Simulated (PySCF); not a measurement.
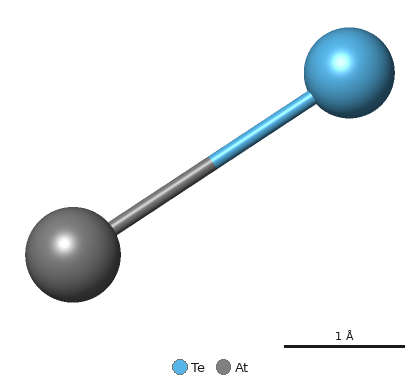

A diatomic species, drawn at its B2PLYP/def2-SVP (UKS) bond length. The species is neutral and a spin doublet. Singly occupied orbitals: π↑. Program: PySCF 2.14.0; Te def2-SVP with ECP28, At def2-SVP with ECP60; scalar-relativistic core potentials.

Give the equilibrium distance, the harmonic wavenumber and the dissociation energy to ground-configuration atoms with B2PLYP/def2-SVP (UKS).

The species is TeAt.

```json
{"level": "B2PLYP/def2-SVP (UKS)", "r_e (Å)": "2.793", "ω_e (cm⁻¹)": "182", "D_e (eV)": "1.74"}
```
